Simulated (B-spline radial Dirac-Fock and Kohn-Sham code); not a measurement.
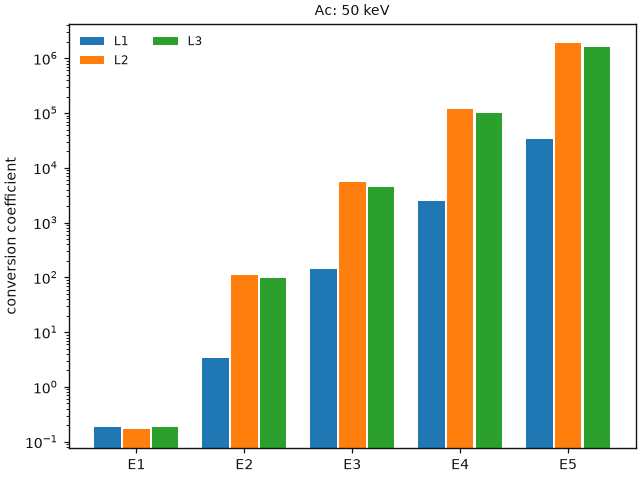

Figure. Internal conversion coefficients by shell for electric multipoles at a transition energy of 50 keV (K and L shells). The figure is for actinium (Z = 89). The calculation used a Dirac–Hartree–Slater potential of the neutral atom, no hole, surface-current nucleus (a B-spline radial code).

Summarise the result.

The shells shown sum to 0.550 (E1), 213 (E2), 10100 (E3), 219000 (E4), 3.49 × 10⁶ (E5). The largest bar is L3 for E1, L2 for E2, L2 for E3, L2 for E4, L2 for E5. The K shell is closed at this energy.
